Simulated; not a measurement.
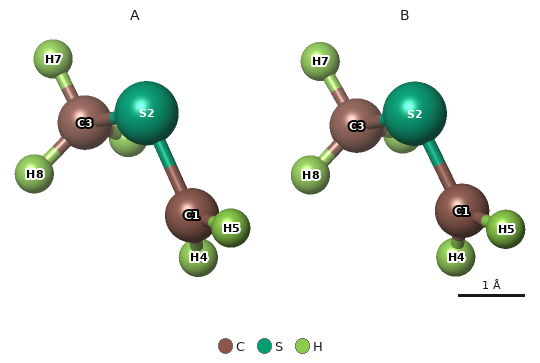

Two geometries of C2H5S (multiplicity 2) (coarse preliminary run), drawn at one scale. One is the start of a relaxation, the other its converged end. Style: ball-and-stick. Shown from a free direction.

Theory: UKS PBE-D4/def2-SVP. (force threshold 0.03 eV/Å; at most 200 steps)

### Which geometry has the lower energy?

Structure A is the relaxed one. The start comes from a force field. After 5 accepted moves (6 points after the start) the energy has fallen by 31.3 kJ/mol. Largest force component: 3.2 eV/Å at the start, 0.022 eV/Å at the end. The line search rejected the trial step at point 2 of the run, counted from 0. An H atom moves most after the best rigid fit: 0.21 Å. Largest moves by element: H 0.21 Å, C 0.09 Å, S 0.04 Å. Near-neighbour distances that change, for instance: C–H 1.030 → 1.101 Å, C–S 1.659 → 1.721 Å, C–H 1.150 → 1.107 Å, C–S 1.801 → 1.818 Å. Among the angles between lasting bonds that change: H–C–H 115.9° → 120.7°, S–C–H 120.2° → 116.2°, H–C–H 113.4° → 109.8°. The run took about 19 core-seconds on a shared host.
